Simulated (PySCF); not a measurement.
# F$_{4}$H$_{6}$N$_{2}$Si: what the fields show

Input

```
{"job": {"kind": "uv", "xc": "CAM-B3LYP", "basis": "def2-SVPD", "ip": false, "nstates": 10}, "charge": 0, "multiplicity": 1}
Si    -0.589389     0.008854    -0.619976
N     -0.627623    -0.116357     1.415497
H     -1.609024     0.105381     1.593515
H     -0.058501     0.549566     1.935072
H     -0.457365    -1.067286     1.741342
F     -0.408070     0.129346    -2.253016
N      1.448418     0.091873    -0.551953
H      1.668036    -0.116818    -1.527795
H      1.925027    -0.596285     0.028249
H      1.786995     1.031731    -0.348759
F     -2.231552    -0.081881    -0.530082
F     -0.493305     1.650270    -0.316148
F     -0.323037    -1.640485    -0.543727
```

Run with:

```sh
OMP_NUM_THREADS=1 python probes_run.py task.json out
```

Geometry: PBE0-D3(BJ)/def2-SVP.

The calculation used CAM-B3LYP/def2-SVPD, SCF density, gas phase in PySCF 2.14.0.

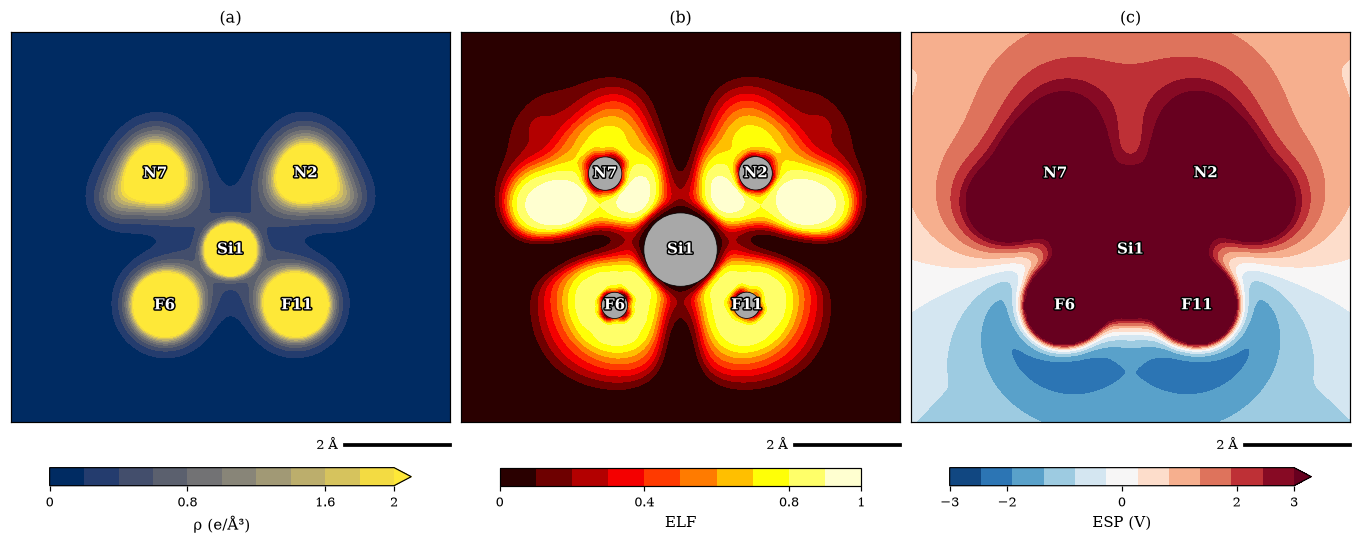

Figure 1. (a) total electron density; (b) ELF; (c) electrostatic potential on the plane of atoms F6, Si1 and F11. Grey discs cover the atomic cores in the ELF map.

Describe what can be read from this map.

Answer.
- The plane passes through Si, N and F nuclei.
- Si–F (1.65 Å): ρ is about 0.99 e/Å³ halfway; the ELF peaks at about 0.85 in the valence shell of F, 0.6 Å from its nucleus, and is about 0.55 at the midpoint.
- Si–N (2.04 Å): ρ at the midpoint is about 0.59 e/Å³, with its minimum of 0.43 e/Å³ about 0.8 Å from Si; the ELF peaks at about 0.95 between the atoms: a polar covalent bond.
- The ELF also peaks beside F11 and F6, away from the bonds: lone-pair regions.
- In this plane, outside the dense part of the molecule, the potential is most negative (−2.2 V) near F6 and F11.

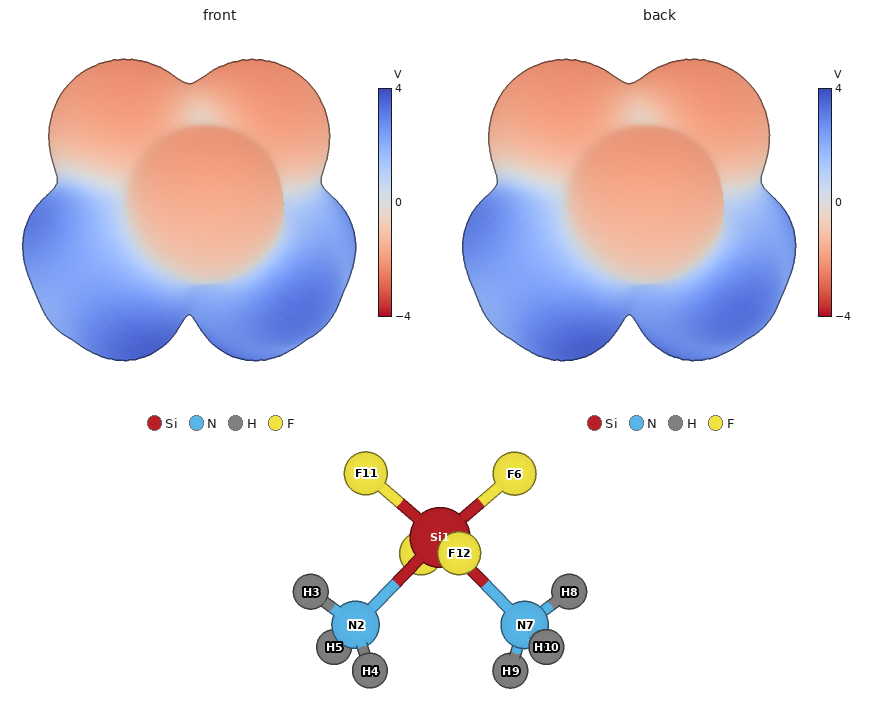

Figure 2. The electrostatic potential painted on the density surface at 0.004 e/bohr³, seen from the front and from behind; red is negative and blue positive. The bare structure is drawn below in the same view.

Describe the electrostatic potential map.

Answer. The most negative region (about −2.2 V) lies over F6 and F11, the most positive (about +3.5 V) over H4 and H9.

How polar is the molecule by this calculation?

Answer. Its dipole moment is 8.38 D.

The TDDFT CAM-B3LYP/def2-SVPD run behind this (13 atoms in its input) took 1.7 min on one thread of AMD EPYC, with a peak memory of 0.97 GiB. The host was shared, so the time is rough.
